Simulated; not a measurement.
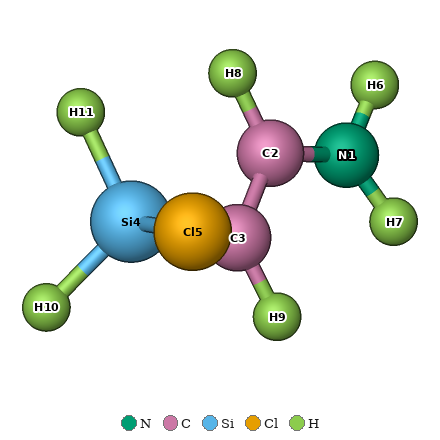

The system is C₂H₆ClNSi, SMILES NC=C[SiH2]Cl; the picture shows the reference structure. 
- Coordinates scanned: (1) dihedral N1–C2–C3–Si4; (2) dihedral H6–N1–C2–C3.
- Nothing is relaxed (all other coordinates rigid).
- Grid: 10 × 10 points.
- Points are written as (first, second).
- All energies are given in eV relative to the lowest grid point.
- Energies and slopes of some neighbouring points disagree (a jump in structure or state, or too coarse a mesh). The dihedral twists a double bond; near 90° a spin-restricted reference is unreliable.
- All numbers below come from an electronic-structure code, RKS B3LYP-D4/def2-SVP.

Its coordinates:

```xyz
11

N    -1.0682    0.9327    1.7326
C    -0.6208    0.1196    0.7338
C     0.2931    0.4226   -0.2236
Si    0.7512   -0.7820   -1.5260
Cl    2.7063   -1.5142   -1.2826
H    -1.6130    0.5488    2.4919
H    -0.6059    1.8163    1.9083
H    -1.1053   -0.8653    0.7312
H     0.7719    1.4102   -0.1955
H     0.7277   -0.1946   -2.8943
H    -0.1716   -1.9510   -1.4550
```

Range: dihedral N1–C2–C3–Si4 from −180 to 144°; dihedral H6–N1–C2–C3 from −180 to 144°.

### What landscape does the calculation give?

The lowest grid point is at (−180°, 0°). Some other grid points that lie below all their computed neighbours, which need not make them true minima: (−180°, −180°) (0.009 eV higher); (0°, 0°) (0.10 eV higher); (0°, −180°) (0.11 eV higher). The highest grid point, (108°, 108°), lies 3.22 eV above the lowest.

```tsv
dihedral H6–N1–C2–C3 ↓, dihedral N1–C2–C3–Si4 →	−180	−144	−108	−72	−36	0	36	72	108	144
144	0.35	0.96	2.49	2.33	0.85	0.42	1.01	2.50	2.41	0.89
108	0.76	1.40	3.20	3.18	1.37	0.76	1.38	3.21	3.22	1.41
72	0.57	1.11	2.72	2.98	1.30	0.59	1.01	2.63	2.97	1.26
36	0.13	0.62	1.98	2.07	0.76	0.21	0.56	1.89	2.10	0.71
0	0.00	0.55	1.88	1.71	0.49	0.10	0.57	1.83	1.78	0.48
−36	0.33	0.96	2.51	2.23	0.80	0.40	1.01	2.52	2.32	0.83
−72	0.76	1.40	3.19	3.13	1.37	0.78	1.38	3.18	3.18	1.40
−108	0.56	1.07	2.65	2.99	1.31	0.60	0.97	2.54	2.97	1.26
−144	0.10	0.54	1.87	2.13	0.78	0.19	0.49	1.76	2.14	0.72
−180	0.01	0.50	1.80	1.82	0.56	0.11	0.52	1.73	1.88	0.55
```

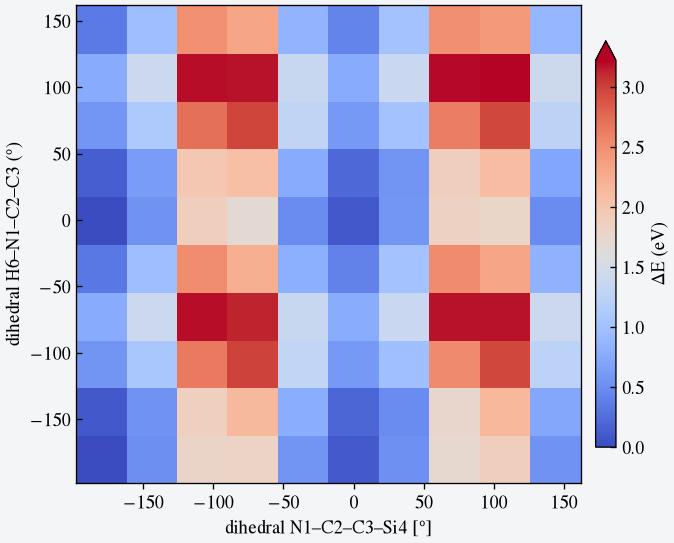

Drawn: one coloured cell a grid point, one colour for all values above the top of the scale.

The whole map (100 points run) took 9.8 min on 1 thread of Arm Neoverse V2, with other jobs on the host.
